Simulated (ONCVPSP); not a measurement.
# Mo: generating and testing an ONCV potential

Task: generate the file, and judge it by its errors in other configurations, its logarithmic derivatives, its ghosts and its cutoff.

Method: ONCVPSP 4.0.1.1 (patched build), PBE, scalar-relativistic.

## 1. Starting point

The settings as typed:

```
element                 : molybdenum (Mo, Z = 42)
type                    : optimised norm-conserving Vanderbilt (ONCV)
frozen core             : [Ar] 3d10
valence charge          : 14
reference configuration : 4s2 4p6 4d5 5s1
partial waves           : 4s+5s: rc 1.80 bohr, ncon 4, nbas 7, qcut 8.4 1/bohr, 2 projectors; 4p: rc 1.55 bohr, ncon 4, nbas 7, qcut 8.8 1/bohr, 3 projectors, debl 2.3 Ha; 4d: rc 1.80 bohr, ncon 4, nbas 9, qcut 5.3 1/bohr, 2 projectors, debl 0.6 Ha
local potential         : polynomial inside 1.10 bohr (lpopt 5, dvloc0 0 Ha)
core correction         : Teter function, fcfact 4.25, rcfact 1.3
```

An earlier all-electron run gives the scale for the radii.

All-electron outer shells of the reference configuration (PBE, scalar-relativistic, ld1.x):

```
shell  level (eV)  outermost node (bohr)  outermost maximum (bohr)
   3d     -220.98                      –                      0.32
   4s      -64.35                   0.51                      0.99
   4p      -38.49                   0.52                      1.08
   5s       -4.09                   1.34                      2.93
   4d       -3.75                   0.53                      1.38
   5p       -1.04                   1.54                      4.11
```

## 2. Generating the potential

Mo.dat reads:

```
# ATOM AND REFERENCE CONFIGURATION
# atsym  z   nc   nv     iexc    psfile
  Mo 42.00    6    4        4      upf
#
#   n    l    f
    1    0    2.00
    2    0    2.00
    2    1    6.00
    3    0    2.00
    3    1    6.00
    3    2   10.00
    4    0    2.00
    4    1    6.00
    4    2    5.00
    5    0    1.00
#
# PSEUDOPOTENTIAL AND OPTIMIZATION
# lmax
    2
#
#   l,   rc,      ep,       ncon, nbas, qcut
    0    1.80    0.00    4    7    8.40
    1    1.55    0.00    4    7    8.80
    2    1.80    0.00    4    9    5.30
#
# LOCAL POTENTIAL
# lloc, lpopt,  rc(5),   dvloc0
    4    5    1.10    0.00
#
# VANDERBILT-KLEINMAN-BYLANDER PROJECTORs
# l, nproj, debl
    0    2    0.90
    1    3    2.30
    2    2    0.60
#
# MODEL CORE CHARGE
# icmod, fcfact, rcfact
    3    4.25    1.30
#
# LOG DERIVATIVE ANALYSIS
# epsh1, epsh2, depsh
   -4.00    5.00    0.02
#
# OUTPUT GRID
# rlmax, drl
    6.00    0.01
#
# TEST CONFIGURATIONS
# ncnf
    4
# nvcnf
#   n    l    f
    4
    4    0    2.00
    4    1    6.00
    4    2    5.00
    5    0    0.00
#
    4
    4    0    2.00
    4    1    6.00
    4    2    4.00
    5    0    0.00
#
    4
    4    0    2.00
    4    1    6.00
    4    2    3.00
    5    0    0.00
#
    4
    4    0    2.00
    4    1    6.00
    4    2    5.00
    5    0    0.50
#
```

Run with:

```console
oncvpsp.x < Mo.dat > Mo.out
```

Output in Mo.out (without the consistency checks and plot data):

```text
ONCVPSP  (Optimized Norm-Conservinng Vanderbilt PSeudopotential)
scalar-relativistic version 4.0.1.1, modified

#   n    l    f        energy (Ha)
    1    0    2.00    -7.2847040E+02
    2    0    2.00    -1.0288456E+02
    2    1    6.00    -9.1975058E+01
    3    0    2.00    -1.7512271E+01
    3    1    6.00    -1.3936975E+01
    3    2   10.00    -8.1208295E+00
    4    0    2.00    -2.3647141E+00
    4    1    6.00    -1.4143201E+00
    4    2    5.00    -1.3792070E-01
    5    0    1.00    -1.5018184E-01

Reference configufation results
  iterations    29
  all-electron total energy (Ha)   -4.04861934D+03

Begin loop to  construct optimized pseudo wave functions
and semi-local pseudopoentials for all angular momenta

Calculating optimized projector #   1

 for l=   0

    Fraction of norm inside rc  0.949024
    Optimizing pswf for qcut=   8.41 a_B^-1,  ecut=  35.35 Ha
    Residual kinetic energy error=  9.72D-08 Ha

    Energy error per electron        Cutoff
         Ha          eV             Ha
         0.01000     0.27211       15.68
         0.00100     0.02721       20.95
         0.00010     0.00272       25.20
         0.00001     0.00027       28.60

Calculating optimized projector #   2

 for l=   0

    Fraction of norm inside rc  0.051996
    Optimizing pswf for qcut=   8.41 a_B^-1,  ecut=  35.35 Ha
    Residual kinetic energy error=  2.71D-08 Ha

    Energy error per electron        Cutoff
         Ha          eV             Ha
         0.01000     0.27211       11.14
         0.00100     0.02721       18.28
         0.00010     0.00272       23.37
         0.00001     0.00027       27.63

   Wellstate for l =  1  n =  6
     eigenvalue =   0.8857
     asymptotic potential =   1.3857
     half-point radius =  5.0044

   Wellstate for l =  1  n =  6
     eigenvalue =   3.1857
     asymptotic potential =   3.6857
     half-point radius =  2.7448

Calculating optimized projector #   1

 for l=   1

    Fraction of norm inside rc  0.783221
    Optimizing pswf for qcut=   8.79 a_B^-1,  ecut=  38.66 Ha
    Residual kinetic energy error=  1.14D-06 Ha

    Energy error per electron        Cutoff
         Ha          eV             Ha
         0.01000     0.27211       15.73
         0.00100     0.02721       25.15
         0.00010     0.00272       30.82
         0.00001     0.00027       34.85

Calculating optimized projector #   2

 for l=   1

    Fraction of norm inside rc  0.048761
    Optimizing pswf for qcut=   8.79 a_B^-1,  ecut=  38.66 Ha
    Residual kinetic energy error=  1.42D-06 Ha

    Energy error per electron        Cutoff
         Ha          eV             Ha
         0.01000     0.27211        8.20
         0.00100     0.02721       22.12
         0.00010     0.00272       29.64
         0.00001     0.00027       34.76

Calculating optimized projector #   3

 for l=   1

    Fraction of norm inside rc  0.102868
    Optimizing pswf for qcut=   8.79 a_B^-1,  ecut=  38.66 Ha
    Residual kinetic energy error=  1.46D-05 Ha

    Energy error per electron        Cutoff
         Ha          eV             Ha
         0.01000     0.27211       17.21
         0.00100     0.02721       28.88
         0.00010     0.00272       34.72
         0.00001     0.00027       39.70

   Wellstate for l =  2  n =  5
     eigenvalue =   0.4621
     asymptotic potential =   0.9621
     half-point radius =  5.2684

Calculating optimized projector #   1

 for l=   2

    Fraction of norm inside rc  0.513567
    Optimizing pswf for qcut=   5.30 a_B^-1,  ecut=  14.02 Ha
    Residual kinetic energy error=  2.76D-03 Ha

    Energy error per electron        Cutoff
         Ha          eV             Ha
         0.01000     0.27211       11.87
         0.00100     0.02721       22.27
         0.00010     0.00272       86.78
         0.00001     0.00027      100.97

Calculating optimized projector #   2

 for l=   2

    Fraction of norm inside rc  0.140816
    Optimizing pswf for qcut=   5.30 a_B^-1,  ecut=  14.02 Ha
    Residual kinetic energy error=  1.62D-03 Ha

    Energy error per electron        Cutoff
         Ha          eV             Ha
         0.01000     0.27211       11.04
         0.00100     0.02721       14.76
         0.00010     0.00272       33.68
         0.00001     0.00027      110.55

Construct Vanderbilt / Kleinmman-Bylander projectors

B matrix Hermiticity error, ll=   0
   1   2    1.8533E-04

  Orthonormal projector coefficients  1.2706E+01  1.6925E+00

B matrix Hermiticity error, ll=   1
   1   2   -2.0916E-04
   1   3   -5.7608E-04
   2   3   -1.1720E-04

  Orthonormal projector coefficients  1.2067E+01  2.7628E+00  3.4661E-01

B matrix Hermiticity error, ll=   2
   1   2    4.2849E-05

  Orthonormal projector coefficients -1.2557E+01  4.6164E+00

Model core correction analysis
  based on d2Exc/dn_idn_j

d2excae - all-electron derivatives

   -3.422041D-02   -3.019414D-02   -1.491491D-02   -1.785671D-03
   -3.019437D-02   -2.833954D-02   -1.654481D-02   -2.282650D-03
   -1.491511D-02   -1.654491D-02   -1.787480D-02   -1.123447D-02
   -1.785472D-03   -2.282057D-03   -1.123160D-02   -2.759604D-02

d2excps - pseudofunction derivatives with no core correction

   -4.090668D-02   -3.350674D-02   -1.537114D-02   -2.437757D-03
   -3.350785D-02   -3.076198D-02   -1.724820D-02   -2.616740D-03
   -1.537147D-02   -1.724831D-02   -1.839064D-02   -1.126223D-02
   -2.437688D-03   -2.616180D-03   -1.125936D-02   -2.764685D-02

rms 2nd derivative error    2.169056E-03

rmatch, rhocmatch    0.7575   11.1509

Teter function model core charge with specified parameters

d2excps - pseudofunction derivatives with core correction

   -3.222391D-02   -2.905425D-02   -1.456544D-02   -1.747630D-03
   -2.905437D-02   -2.810070D-02   -1.677739D-02   -2.255067D-03
   -1.456558D-02   -1.677749D-02   -1.838083D-02   -1.118343D-02
   -1.747432D-03   -2.254478D-03   -1.118056D-02   -2.759407D-02

rms 2nd derivative error    6.736187E-04

Pseudoatom total energy  -68.119604

Diagnostic tests using Vanderbilt-Kleinman-Bylander pseudopotentials
  1 or more projectors used as specified by nproj input data

   l    rcore       rmatch      e in        delta e   norm test  slope test

   0   1.8034092   1.8581646  -2.3647141   0.0000015   1.0001442   1.0001355
   0   1.8034092   1.8581646  -0.1501818   0.0000024   1.0000310   1.0000253

   1   1.5529045   1.6000541  -1.4143201  -0.0000059   1.0001278   1.0001453
   1   1.5529045   1.6000541   0.8856799   0.0000181   1.0003261   1.0003261
   1   1.5529045   1.6000541   3.1856799   0.0001156   1.0003599   1.0003599

   2   1.8034092   1.8581646  -0.1379207  -0.0000008   1.0000570   1.0000542
   2   1.8034092   1.8581646   0.4620793  -0.0000032   1.0001603   1.0001603

 Testing for bound ghosts
   n   l    E NL Schr. Eq   E Basis Diag.   E Cutoff

   1   0       -2.364713       -2.364712     58.54
   2   0       -0.150179       -0.094200     58.54

   2   1       -1.414326       -1.414247    125.68

   3   2       -0.137921       -0.130980    136.12

 Testing for highly-localized positive-energy ghosts
       l    <radius>/rc     E Basis Diag.   E Cutoff

       0        0.955301        5.483292     58.54  WARNING - GHOST(+)

Test configuration 0

   n   l     f        eae           eps        diff
   1   0  2.0000 -728.47039780
   2   0  2.0000 -102.88456092
   2   1  6.0000  -91.97505839
   3   0  2.0000  -17.51227143
   3   1  6.0000  -13.93697492
   3   2 10.0000   -8.12082945
   4   0  2.0000   -2.36471407   -2.36471257    1.50D-06
   4   1  6.0000   -1.41432009   -1.41432598   -5.90D-06
   4   2  5.0000   -0.13792070   -0.13792146   -7.60D-07
   5   0  1.0000   -0.15018184   -0.15017942    2.43D-06

    Total energies and differences
      AE_ref= -4.04861934D+03  AE_tst= -4.04861934D+03  dif=  0.00D+00
      PS_ref= -6.81196044D+01  PS_tst= -6.81196044D+01  dif=  1.85D-13
      PSP excitation error= -1.85D-13

Test configuration 1

   n   l     f        eae           eps        diff
   1   0  2.0000 -728.71926635
   2   0  2.0000 -103.12951684
   2   1  6.0000  -92.22026278
   3   0  2.0000  -17.75824307
   3   1  6.0000  -14.18292710
   3   2 10.0000   -8.36647840
   4   0  2.0000   -2.61340332   -2.61423801   -8.35D-04
   4   1  6.0000   -1.66434364   -1.66473041   -3.87D-04
   4   2  5.0000   -0.38270971   -0.38272670   -1.70D-05

    Total energies and differences
      AE_ref= -4.04861934D+03  AE_tst= -4.04836612D+03  dif=  2.53D-01
      PS_ref= -6.81196044D+01  PS_tst= -6.78663339D+01  dif=  2.53D-01
      PSP excitation error= -5.41D-05

Test configuration 2

   n   l     f        eae           eps        diff
   1   0  2.0000 -729.15509199
   2   0  2.0000 -103.56975447
   2   1  6.0000  -92.66017218
   3   0  2.0000  -18.19629598
   3   1  6.0000  -14.62097519
   3   2 10.0000   -8.80496008
   4   0  2.0000   -3.04115194   -3.04120554   -5.36D-05
   4   1  6.0000   -2.08554804   -2.08551875    2.93D-05
   4   2  4.0000   -0.76537044   -0.76527301    9.74D-05

    Total energies and differences
      AE_ref= -4.04861934D+03  AE_tst= -4.04779792D+03  dif=  8.21D-01
      PS_ref= -6.81196044D+01  PS_tst= -6.72981424D+01  dif=  8.21D-01
      PSP excitation error= -4.36D-05

Test configuration 3

   n   l     f        eae           eps        diff
   1   0  2.0000 -729.67518224
   2   0  2.0000 -104.09668637
   2   1  6.0000  -93.18668284
   3   0  2.0000  -18.71737570
   3   1  6.0000  -15.14202315
   3   2 10.0000   -9.32684735
   4   0  2.0000   -3.53901479   -3.53747269    1.54D-03
   4   1  6.0000   -2.57322110   -2.57202071    1.20D-03
   4   2  3.0000   -1.20928239   -1.20830583    9.77D-04

    Total energies and differences
      AE_ref= -4.04861934D+03  AE_tst= -4.04681509D+03  dif=  1.80D+00
      PS_ref= -6.81196044D+01  PS_tst= -6.63157291D+01  dif=  1.80D+00
      PSP excitation error=  3.70D-04

Test configuration 4

   n   l     f        eae           eps        diff
   1   0  2.0000 -728.58846405
   2   0  2.0000 -103.00082049
   2   1  6.0000  -92.09143347
   3   0  2.0000  -17.62903498
   3   1  6.0000  -14.05373026
   3   2 10.0000   -8.23744190
   4   0  2.0000   -2.48292620   -2.48329982   -3.74D-04
   4   1  6.0000   -1.53327375   -1.53344870   -1.75D-04
   4   2  5.0000   -0.25501703   -0.25502070   -3.67D-06
   5   0  0.5000   -0.25206680   -0.25206666    1.42D-07

    Total energies and differences
      AE_ref= -4.04861934D+03  AE_tst= -4.04851913D+03  dif=  1.00D-01
      PS_ref= -6.81196044D+01  PS_tst= -6.80193708D+01  dif=  1.00D-01
      PSP excitation error= -2.19D-05
```

It took 6.2 s on 1 thread of Neoverse-N1, shared host.

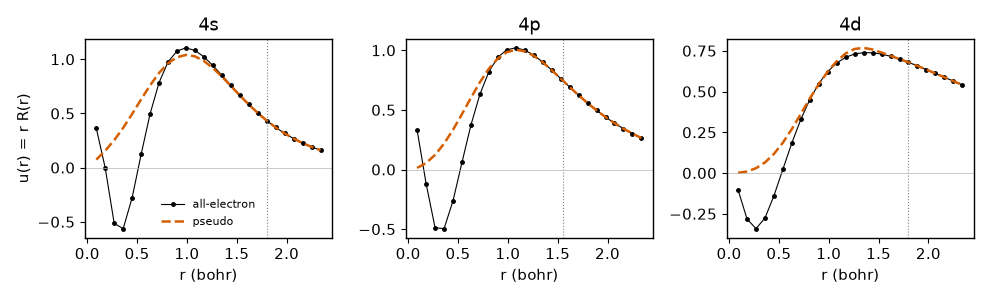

All-electron and pseudo partial waves (4s, 4p, 4d), with the matching radii dotted. The curves join 26 sampled radii, too few to resolve the innermost nodes.

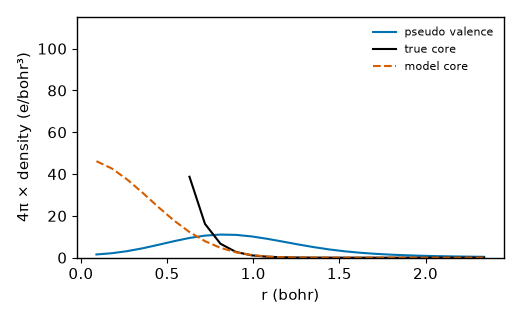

Valence density, true core and model core. The true core is left out near the nucleus, where the program caps it.

## 3. Transferability, from the output's test configurations

Excitation and ionisation energies from 4s2 4p6 4d5 5s1, with the error of the potential.

```csv
valence configuration,charge,ΔE all-electron (eV),error AE − PS (meV)
4s2 4p6 4d5 5s0,+1,6.890,-1.5
4s2 4p6 4d4 5s0,+2,22.352,-1.2
4s2 4p6 4d3 5s0,+3,49.096,+10
4s2 4p6 4d5 5s0.5,+0.5,2.727,-0.6
```

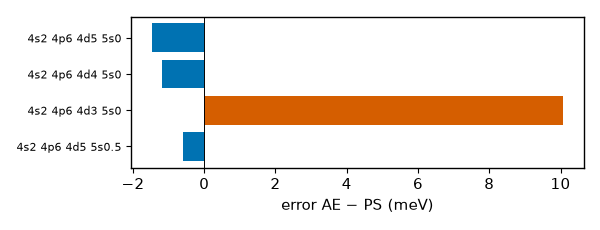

Error of the potential in each test configuration.

## 4. Logarithmic derivatives

Taken from the files of the generation run. The phase is arctan(r·R′/R) of the radial function R, unwrapped, with energies in Ha. A pole is an energy at which the radial function vanishes at the test radius. The pseudo phase is shifted by a multiple of π to meet the all-electron one at the reference energy. Levels narrower than the energy grid can be missing from the poles. The last column is the largest difference on the grid between −0.5 and +0.5 Ha.

| channel | radius (bohr) | reference (Ha) | poles AE | poles PS | window around the reference with phases within 0.05 rad (Ha) | largest difference near zero (rad) |
| --- | --- | --- | --- | --- | --- | --- |
| s | 1.83 | -0.15 | -2.01 | -2.01 | the whole range | 0.000 |
| p | 1.57 | -1.41 | -0.16 | -0.16 | the whole range | 0.000 |
| d | 1.83 | -0.14 | 1.01 | 1.01 | below 3.5 | 0.000 |

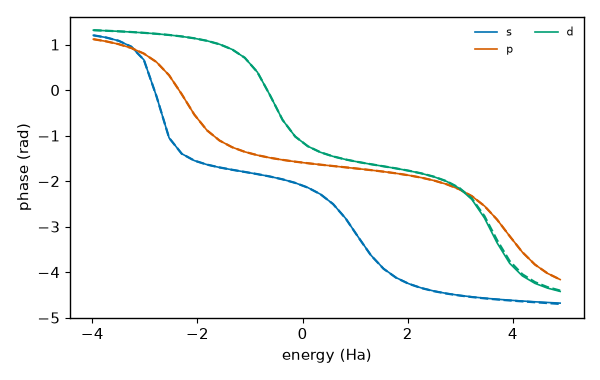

Phases by channel: all-electron solid, pseudo dashed.

## 5. Convergence and ghost test

From the same output: the cutoffs (Ha) at which the residual kinetic energy of the hardest occupied pseudo-wave falls to 1 and 0.1 mHa per electron are 25 Ha and 87 Ha.

The program's own ghost test: no bound ghost flagged; GHOST(+) flagged for s at 149.2 eV.

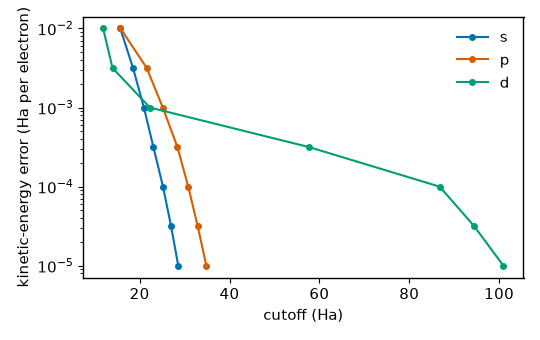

Convergence profile of the first projector's wave in each channel.

## 6. Summary of results

| quantity | value |
| --- | --- |
| cutoffs for 1 and 0.1 mHa per electron, occupied waves | 25 Ha and 87 Ha |
| bound ghosts | none found |
| GHOST(+) flags | s at 149 eV |
| largest test error (AE − PS) | +10 meV, for 4s2 4p6 4d3 5s0 |
| largest phase difference near zero energy, channels read | 0.000 rad |
| rms error of d²Exc/dn², without and with the model core | 2.17 and 0.67 mHa |

What this shows: The worst unpolarised test, 4s2 4p6 4d3 5s0, is off by 10 meV on 49.1 eV; by total energies transferability rates as good. The potential is of middling hardness: the looser tolerance needs 25 Ha. The tighter tolerance needs 87 Ha, and converged work needs a cutoff nearer that. It is free of bound ghosts as far as tested. Near zero energy the phases of the channels with partial waves agree within 0.001 rad. The program also flags highly localised states, GHOST(+) (s). These are tests on the free atom; a crystal test is still owed.
